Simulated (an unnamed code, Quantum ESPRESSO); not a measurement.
# Thickness dependence of 1T-NiSe2, part 2 of 8

Wanted: polarisability and band edges of 1T-NiSe2, layer by layer.

Quantum ESPRESSO 7.5; plane-wave DFT, PBEsol, GBRV ultrasoft pseudopotentials; geometry by the unnamed code with PAW datasets.

So far: The starting structure; Geometry from the unnamed code, 1 layer.

### 3. Ground state, 1 layer: no field

The zero-field run is the reference. tefield and dipfield are on already, so that all runs share k-points and boundary.

Level of this step: plane-wave DFT, PBEsol, GBRV ultrasoft pseudopotentials (Quantum ESPRESSO 7.5).

File n1.f0.in:

```
&control
  prefix = 'n1.f0'
  outdir = './out'
  pseudo_dir = './pseudo'
  calculation = 'scf'
  tprnfor = .true.
  tefield = .true.
  dipfield = .true.
/
&system
  ibrav = 0
  nat = 3
  ntyp = 2
  ecutwfc = 40
  ecutrho = 200
  occupations = 'smearing'
  smearing = 'fd'
  degauss = 0.004
  edir = 3
  emaxpos = 0.97
  eopreg = 0.04
  eamp = 0.0
  nbnd = 19
/
&electrons
  conv_thr = 1e-09
  mixing_beta = 0.4
  electron_maxstep = 120
  mixing_mode = 'plain'
/
ATOMIC_SPECIES
  Se  78.9710  se_pbesol_v1.uspp.F.UPF
  Ni  58.6934  ni_pbesol_v1.4.uspp.F.UPF
CELL_PARAMETERS angstrom
  3.53627978094066 -0.00000000000000 -0.00000000000000
  -1.76813989047033 3.06250812518388 -0.00000000000000
  -0.00000000000000 -0.00000000000000 19.24148403220000
ATOMIC_POSITIONS crystal
  Se  0.666666666667 0.333333333333 0.435450465745
  Ni  0.000000000000 0.000000000000 0.500000007621
  Se  0.333333333333 0.666666666667 0.564549526633
K_POINTS automatic
  12 12 1 0 0 0
```

Started as:

```bash
OMP_NUM_THREADS=1 mpirun -n 4 pw.x -nk 4 -in n1.f0.in > n1.f0.out
```

Log:

```text
Program PWSCF v.7.5 starts
[citation notice left out]

     Parallel version (MPI & OpenMP), running on       4 processor cores
     Number of MPI processes:                 4
     Threads/MPI process:                     1

     MPI processes distributed on     1 nodes
[...]
Current dimensions of program PWSCF are:
     Max number of different atomic species (ntypx) = 10
     Max number of k-points (npk) =  40000
     Max angular momentum in pseudopotentials (lmaxx) =  4
     Presently no symmetry can be used with electric field

     K-points division:     npool     =       4
     Subspace diagonalization in iterative solution of the eigenvalue problem:
     a serial algorithm will be used

     G-vector sticks info
     --------------------
     sticks:   dense  smooth     PW     G-vecs:    dense   smooth      PW
     Sum         613     499    163                67003    48273    9139

     Using Slab Decomposition

     bravais-lattice index     =            0
     lattice parameter (alat)  =       6.6826  a.u.
     unit-cell volume          =    1406.2387 (a.u.)^3
     number of atoms/cell      =            3
     number of atomic types    =            2
     number of electrons       =        30.00
     number of Kohn-Sham states=           19
     kinetic-energy cutoff     =      40.0000  Ry
     charge density cutoff     =     200.0000  Ry
     scf convergence threshold =      1.0E-09
     mixing beta               =       0.4000
     number of iterations used =            8  plain     mixing
     Exchange-correlation= SLA  PW   PSX  PSC
                           (   1   4  10   8   0   0   0)

     celldm(1)=   6.682600  celldm(2)=   0.000000  celldm(3)=   0.000000
     celldm(4)=   0.000000  celldm(5)=   0.000000  celldm(6)=   0.000000

     crystal axes: (cart. coord. in units of alat)
               a(1) = (   1.000000  -0.000000  -0.000000 )
               a(2) = (  -0.500000   0.866025  -0.000000 )
               a(3) = (  -0.000000  -0.000000   5.441166 )

     reciprocal axes: (cart. coord. in units 2 pi/alat)
               b(1) = (  1.000000  0.577350  0.000000 )
               b(2) = (  0.000000  1.154701  0.000000 )
               b(3) = (  0.000000  0.000000  0.183784 )

     PseudoPot. # 1 for Se read from file:
     ./pseudo/se_pbesol_v1.uspp.F.UPF
     Pseudo is Ultrasoft + core correction, Zval =  6.0
     Generated by new atomic code, or converted to UPF format
     Using radial grid of  877 points,  6 beta functions with:
                l(1) =   0
                l(2) =   0
                l(3) =   1
                l(4) =   1
                l(5) =   2
                l(6) =   2
     Q(r) pseudized with  8 coefficients,  rinner =    1.300   1.300   1.300
                                                       1.300   1.300

     PseudoPot. # 2 for Ni read from file:
     ./pseudo/ni_pbesol_v1.4.uspp.F.UPF
     Pseudo is Ultrasoft + core correction, Zval = 18.0
     Generated by new atomic code, or converted to UPF format
     Using radial grid of  865 points,  6 beta functions with:
                l(1) =   0
                l(2) =   0
                l(3) =   1
                l(4) =   1
                l(5) =   2
                l(6) =   2
     Q(r) pseudized with 10 coefficients,  rinner =    0.980   0.980   0.980
                                                       0.980   0.980

     atomic species   valence    mass     pseudopotential
     Se                6.00    78.97100     Se( 1.00)
     Ni               18.00    58.69340     Ni( 1.00)

     No symmetry found

   Cartesian axes

     site n.     atom                  positions (alat units)
         1        Se     tau(   1) = (   0.5000000   0.2886751   2.3693581  )
         2        Ni     tau(   2) = (   0.0000000   0.0000000   2.7205829  )
         3        Se     tau(   3) = (  -0.0000000   0.5773503   3.0718075  )

     number of k points=    74  Fermi-Dirac smearing, width (Ry)=  0.0040
                       cart. coord. in units 2pi/alat
        k(    1) = (   0.0000000   0.0000000   0.0000000), wk =   0.0138889
        k(    2) = (   0.0000000   0.0962250   0.0000000), wk =   0.0277778
        k(    3) = (   0.0000000   0.1924501   0.0000000), wk =   0.0277778
        k(    4) = (   0.0000000   0.2886751   0.0000000), wk =   0.0277778
        k(    5) = (   0.0000000   0.3849002   0.0000000), wk =   0.0277778
        k(    6) = (   0.0000000   0.4811252   0.0000000), wk =   0.0277778
        k(    7) = (   0.0000000  -0.5773503   0.0000000), wk =   0.0138889
        k(    8) = (   0.0833333   0.0481125   0.0000000), wk =   0.0277778
        k(    9) = (   0.0833333   0.1443376   0.0000000), wk =   0.0277778
        k(   10) = (   0.0833333   0.2405626   0.0000000), wk =   0.0277778
[...]
k(   74) = (  -0.5000000  -0.8660254   0.0000000), wk =   0.0138889

     Dense  grid:    67003 G-vectors     FFT dimensions: (  32,  32, 180)

     Smooth grid:    48273 G-vectors     FFT dimensions: (  27,  27, 150)

     Check: negative core charge=   -0.000003

     Initial potential from superposition of free atoms

     starting charge      27.9999, renormalised to      30.0000

     negative rho (up, down):  1.067E-03 0.000E+00

     Adding external electric field

     Computed dipole along edir(3) :
        Dipole               -0.0000 Ry au,         -0.0000 Debye
        Dipole field         -0.0000 Ry au,

        Potential amp.        0.0000 Ry
        Total length         34.9067 bohr

     Starting wfcs are   21 randomized atomic wfcs

     Self-consistent Calculation

     iteration #  1     ecut=    40.00 Ry     beta= 0.40
     Davidson diagonalization with overlap
     ethr =  1.00E-02,  avg # of iterations =  8.8

     Adding external electric field

     Computed dipole along edir(3) :
        Dipole                0.0091 Ry au,          0.0231 Debye
        Dipole field          0.0001 Ry au,

        Potential amp.       -0.0057 Ry
        Total length         34.9067 bohr

     total energy              =    -405.67821576 Ry
     estimated scf accuracy    <      48.25269532 Ry

     iteration #  2     ecut=    40.00 Ry     beta= 0.40
[...]
Dipole               -0.0006 Ry au,         -0.0016 Debye
[...]
total energy              =    -429.74680419 Ry
     estimated scf accuracy    <       0.04356167 Ry

     iteration # 12     ecut=    40.00 Ry     beta= 0.40
[...]
negative rho (up, down):  1.596E-03 0.000E+00

[...]
Dipole               -0.0009 Ry au,         -0.0023 Debye
[...]
total energy              =    -429.75100767 Ry
     estimated scf accuracy    <       0.03704694 Ry

     iteration # 13     ecut=    40.00 Ry     beta= 0.40
[...]
negative rho (up, down):  1.310E-03 0.000E+00

[...]
Dipole               -0.0025 Ry au,         -0.0063 Debye
[...]
total energy              =    -429.73757045 Ry
     estimated scf accuracy    <       0.09313408 Ry

     iteration # 14     ecut=    40.00 Ry     beta= 0.40
[...]
negative rho (up, down):  1.224E-03 0.000E+00

[...]
Dipole               -0.0006 Ry au,         -0.0016 Debye
[...]
total energy              =    -429.74211123 Ry
     estimated scf accuracy    <       0.00407789 Ry

     iteration # 15     ecut=    40.00 Ry     beta= 0.40
[...]
negative rho (up, down):  1.201E-03 0.000E+00

[...]
Dipole               -0.0001 Ry au,         -0.0003 Debye
[...]
total energy              =    -429.74229554 Ry
     estimated scf accuracy    <       0.00049124 Ry

     iteration # 16     ecut=    40.00 Ry     beta= 0.40
[...]
negative rho (up, down):  1.197E-03 0.000E+00

[...]
Dipole               -0.0000 Ry au,         -0.0000 Debye
[...]
total energy              =    -429.74232466 Ry
     estimated scf accuracy    <       0.00004819 Ry

     iteration # 17     ecut=    40.00 Ry     beta= 0.40
[...]
negative rho (up, down):  1.178E-03 0.000E+00

[...]
Dipole               -0.0000 Ry au,         -0.0000 Debye
[...]
total energy              =    -429.74233390 Ry
     estimated scf accuracy    <       0.00000036 Ry

     iteration # 18     ecut=    40.00 Ry     beta= 0.40
[...]
negative rho (up, down):  1.170E-03 0.000E+00

[...]
Dipole                0.0001 Ry au,          0.0002 Debye
[...]
total energy              =    -429.74233645 Ry
     estimated scf accuracy    <       0.00000025 Ry

     iteration # 19     ecut=    40.00 Ry     beta= 0.40
[...]
negative rho (up, down):  1.168E-03 0.000E+00

[...]
Dipole               -0.0000 Ry au,         -0.0001 Debye
[...]
total energy              =    -429.74233654 Ry
     estimated scf accuracy    <       0.00000006 Ry

     iteration # 20     ecut=    40.00 Ry     beta= 0.40
[...]
negative rho (up, down):  1.167E-03 0.000E+00

[...]
Dipole               -0.0000 Ry au,         -0.0000 Debye
[...]
total energy              =    -429.74233656 Ry
     estimated scf accuracy    <          6.7E-09 Ry

     iteration # 21     ecut=    40.00 Ry     beta= 0.40
[...]
negative rho (up, down):  1.166E-03 0.000E+00

[...]
Dipole                0.0000 Ry au,          0.0000 Debye
[...]
total energy              =    -429.74233656 Ry
     estimated scf accuracy    <          1.4E-09 Ry

     iteration # 22     ecut=    40.00 Ry     beta= 0.40
[...]
negative rho (up, down):  1.164E-03 0.000E+00

[...]
Dipole                0.0000 Ry au,          0.0000 Debye
[...]
End of self-consistent calculation

          k = 0.0000 0.0000 0.0000 (  6025 PWs)   bands (ev):

  -105.0016 -65.5512 -65.5512 -65.5098 -16.1454 -14.1931  -6.3485  -5.3910
    -5.3910  -3.7568  -3.7568  -2.9128  -2.1918  -1.2942  -1.2942   0.2597
     0.2597   2.9280   3.3384

          k = 0.0000 0.0962 0.0000 (  6041 PWs)   bands (ev):

  -105.0015 -65.5513 -65.5512 -65.5098 -16.0670 -14.1611  -6.2765  -5.4966
    -5.3650  -3.8335  -3.7987  -3.0020  -2.0659  -1.6725  -1.4131  -0.1384
     0.2223   3.0774   3.4522

          k = 0.0000 0.1925 0.0000 (  6019 PWs)   bands (ev):

  -105.0015 -65.5517 -65.5513 -65.5097 -15.8385 -14.0756  -6.0797  -5.7591
    -5.2924  -4.1990  -3.8999  -3.2577  -2.2883  -1.7480  -1.7455  -0.9123
     0.1565   3.4366   3.7315

          k = 0.0000 0.2887 0.0000 (  5990 PWs)   bands (ev):

  -105.0015 -65.5523 -65.5514 -65.5096 -15.4831 -13.9684  -6.1466  -5.8401
    -5.1932  -4.8707  -3.9984  -3.4362  -2.6899  -2.2105  -1.9913  -1.0606
     0.1116   3.7892   4.1314

          k = 0.0000 0.3849 0.0000 (  6004 PWs)   bands (ev):

  -105.0014 -65.5529 -65.5515 -65.5095 -15.0466 -13.8941  -6.7123  -5.9153
    -5.1050  -5.0003  -4.0132  -3.5134  -3.1596  -2.7113  -2.4929  -0.7098
     0.0890   3.4270   4.5578

          k = 0.0000 0.4811 0.0000 (  6008 PWs)   bands (ev):

  -105.0014 -65.5533 -65.5517 -65.5095 -14.6112 -13.9163  -7.2961  -6.0503
    -5.0603  -4.7971  -3.8828  -3.5448  -3.4451  -3.1770  -2.8938  -0.4609
     0.0791   3.1238   4.7870

[...]
the Fermi energy is    -1.2348 ev

!    total energy              =    -429.74233657 Ry
     estimated scf accuracy    <          1.1E-10 Ry
     smearing contrib. (-TS)   =      -0.00030511 Ry
     internal energy E=F+TS    =    -429.74203146 Ry

     The total energy is F=E-TS. E is the sum of the following terms:
     one-electron contribution =   -1516.53932647 Ry
     hartree contribution      =     759.52862453 Ry
     xc contribution           =     -93.88978905 Ry
     ewald contribution        =     421.15845953 Ry
     electric field correction =       0.00000000 Ry

     convergence has been achieved in  22 iterations

     negative rho (up, down):  1.164E-03 0.000E+00

     Forces acting on atoms (cartesian axes, Ry/au):

     atom    1 type  1   force =     0.00000008   -0.00000003    0.01583865
     atom    2 type  2   force =    -0.00000016    0.00000007    0.00000124
     atom    3 type  1   force =     0.00000008   -0.00000004   -0.01583989

     Total force =     0.022400     Total SCF correction =     0.000020

[...]
=------------------------------------------------------------------------------=
   JOB DONE.
=------------------------------------------------------------------------------=
[key lines of the parts left out:]
Dipole field          0.0000 Ry au,
```

Numbers from this step:

```
free energy                          : -5846.9424 eV
energy at zero smearing              : -5846.9403 eV
Fermi energy                         : -1.235 eV
dipole along the normal              : 0 e·Å
valence top, on the run's zero       : -1.294 eV
conduction bottom, on the run's zero : -1.080 eV
gap by band count                    : 0.2139 eV
```

The run needed 22 iterations to bring the estimated error under 1e-09 Ry; the largest force on any atom, held or free, is 0.41 eV/Å.

### 4. Potential by pp.x, 1 layer

plot_num = 11 writes the bare and Hartree potential. It leaves out exchange and correlation, which fade slowly, so it flattens close to the surface.

File n1.f0.pot.in:

```
&inputpp
  prefix = 'n1.f0'
  outdir = './out'
  filplot = 'n1.f0.pot.dat'
  plot_num = 11
/
```

Started as:

```bash
OMP_NUM_THREADS=1 mpirun -n 4 pp.x -in n1.f0.pot.in > n1.f0.pot.out
```

Log:

```text
[banner, memory and clock lines left out]
Program POST-PROC v.7.5 starts

          URL

     ./out/n1.f0.save/

     IMPORTANT: XC functional enforced from input :
     Exchange-correlation= PBESOL
                           (   1   4  10   8   0   0   0)
     Any further DFT definition will be discarded
     Please, verify this is what you really want

     Check: negative core charge=   -0.000003

     negative rho (up, down):  1.164E-03 0.000E+00

     Adding external electric field

     Computed dipole along edir(3) :
        Dipole                0.0000 Ry au,          0.0000 Debye
        Dipole field          0.0000 Ry au,

        Potential amp.       -0.0000 Ry
        Total length         34.9067 bohr

     Calling punch_plot, plot_num =  11

     Adding external electric field

     Computed dipole along edir(3) :
        Dipole                0.0000 Ry au,          0.0000 Debye
        Dipole field          0.0000 Ry au,

        Potential amp.       -0.0000 Ry
        Total length         34.9067 bohr

     Writing data to file  n1.f0.pot.dat
     Message from routine chdens:
     namelist plot not found or invalid, exiting
```

Numbers from this step:

* slope of the potential above: 8.33e-5 eV/Å
* upper vacuum line continued to the top atoms, over the valence top: 5.070 eV
* slope of the potential below: -7.78e-5 eV/Å
* lower vacuum line continued to the bottom atoms, over the valence top: 5.070 eV
* vacuum level at the upper face over the valence top of the mesh: 5.070 eV
* vacuum level at the lower face over the valence top of the mesh: 5.070 eV

Electrostatic potential energy of an electron, with the sawtooth; zero at the highest filled level of the SCF mesh. The potential energy, planar mean by z:

| z (Å) | potential energy, planar mean (eV) |
| --- | --- |
| 0 | 5.07 |
| 2 | 5.07 |
| 4 | 5.07 |
| 6 | 5.02 |
| 8 | -8.36 |
| 10 | -8.54 |
| 12 | 3.39 |
| 14 | 5.06 |
| 16 | 5.07 |
| 18 | 5.07 |

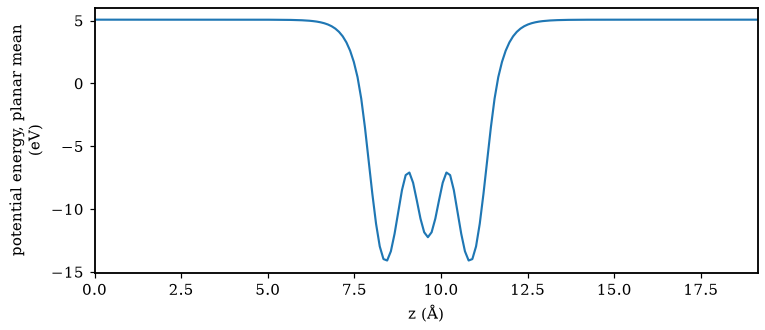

Potential energy, planar mean, plotted against z.

### 5. Self-consistent run, 1 layer: field 0.1 V/Å

eamp is the field in Hartree atomic units (1 a.u. = 51.42 V/Å). With dipfield on, it is the field in the vacuum beside an isolated sheet. The run starts from the density of the one before.

n1.f1.in is the input of step 3 with these lines changed:

```diff
@@ -1,3 +1,3 @@
 &control
-  prefix = 'n1.f0'
+  prefix = 'n1.f1'
   outdir = './out'
@@ -21,3 +21,3 @@
   eopreg = 0.04
-  eamp = 0.0
+  eamp = 0.00194469
   nbnd = 19
@@ -29,2 +29,3 @@
   mixing_mode = 'plain'
+  startingpot = 'file'
 /
```

Started as:

```bash
cp -r out/n1.f0.save out/n1.f1.save
OMP_NUM_THREADS=1 mpirun -n 4 pw.x -nk 4 -in n1.f1.in > n1.f1.out
```

Log:

```text
[banner, memory and clock lines left out]
Program PWSCF v.7.5 starts
[...]
number of electrons       =        30.00
     number of Kohn-Sham states=           19
     kinetic-energy cutoff     =      40.0000  Ry
     charge density cutoff     =     200.0000  Ry
[...]
number of k points=    74  Fermi-Dirac smearing, width (Ry)=  0.0040
[...]
Dense  grid:    67003 G-vectors     FFT dimensions: (  32,  32, 180)
[...]
The initial density is read from file :
[...]
negative rho (up, down):  1.164E-03 0.000E+00
[...]
Starting wfcs are   21 randomized atomic wfcs
[...]
negative rho (up, down):  1.161E-03 0.000E+00
[...]
estimated scf accuracy    <       0.01506668 Ry
[...]
negative rho (up, down):  1.150E-03 0.000E+00
[...]
estimated scf accuracy    <       0.30581793 Ry
[...]
negative rho (up, down):  1.157E-03 0.000E+00
[...]
estimated scf accuracy    <       0.00111743 Ry
[...]
negative rho (up, down):  1.160E-03 0.000E+00
[...]
estimated scf accuracy    <       0.00002857 Ry
[...]
negative rho (up, down):  1.161E-03 0.000E+00
[...]
estimated scf accuracy    <       0.00000083 Ry
[...]
negative rho (up, down):  1.162E-03 0.000E+00
[...]
estimated scf accuracy    <       0.00000009 Ry
[...]
negative rho (up, down):  1.163E-03 0.000E+00
[...]
estimated scf accuracy    <       0.00000002 Ry
[...]
negative rho (up, down):  1.163E-03 0.000E+00
[...]
estimated scf accuracy    <          6.5E-09 Ry
[...]
negative rho (up, down):  1.164E-03 0.000E+00
[...]
Computed dipole along edir(3) :
        Dipole                0.0555 Ry au,          0.1410 Debye
        Dipole field          0.0005 Ry au,
        E field amplitude [Ha a.u.]:  1.9447E-03
        Potential amp.        0.1012 Ry
        Total length         34.9067 bohr
[...]
the Fermi energy is    -1.2211 ev
!    total energy              =    -429.74244443 Ry
     estimated scf accuracy    <          6.8E-10 Ry
     smearing contrib. (-TS)   =      -0.00030516 Ry
     internal energy E=F+TS    =    -429.74213927 Ry
[...]
one-electron contribution =   -1516.53885615 Ry
     hartree contribution      =     759.52825568 Ry
     xc contribution           =     -93.88981011 Ry
     ewald contribution        =     421.15845953 Ry
     electric field correction =      -0.00018823 Ry
     convergence has been achieved in   9 iterations
     negative rho (up, down):  1.164E-03 0.000E+00
[...]
Total force =     0.022388     Total SCF correction =     0.000004
[...]
```

This step gave:

- free energy: -5846.9438 eV
- energy at zero smearing: -5846.9417 eV
- Fermi energy: -1.221 eV
- dipole along the normal: 0.02936 e·Å
- valence top, on the run's zero: -1.280 eV
- conduction bottom, on the run's zero: -1.067 eV
- gap by band count: 0.2138 eV

### 6. Electrostatic potential, 1 layer

File n1.f1.pot.in:

```
&inputpp
  prefix = 'n1.f1'
  outdir = './out'
  filplot = 'n1.f1.pot.dat'
  plot_num = 11
/
```

Started as:

```bash
OMP_NUM_THREADS=1 mpirun -n 4 pp.x -in n1.f1.pot.in > n1.f1.pot.out
```

Numbers from this step:

```
slope of the potential above                                          : 0.1001 eV/Å
upper vacuum line continued to the top atoms, over the valence top    : 4.950 eV
slope of the potential below                                          : 0.09991 eV/Å
lower vacuum line continued to the bottom atoms, over the valence top : 5.192 eV
```

The slope in the vacuum is 0.100 eV/Å for an applied 0.10 V/Å, as it should be.

[end of part 2 of 8]

[Logs are printed without paths, hosts, clocks, repeated set-up lines and the standing remarks that a program may print on its own settings, such as how far it seeks lower states.]

[Hosts, paths, dates, database ids (printed as entryN), source tags and the programs' standing remarks are cut or masked in the printed files.]

[Maps of the electrostatic potential energy from the unnamed code leave out the sawtooth potential of an applied field or a dipole correction, so their vacuum need not be flat; planar profiles and work functions include it.]
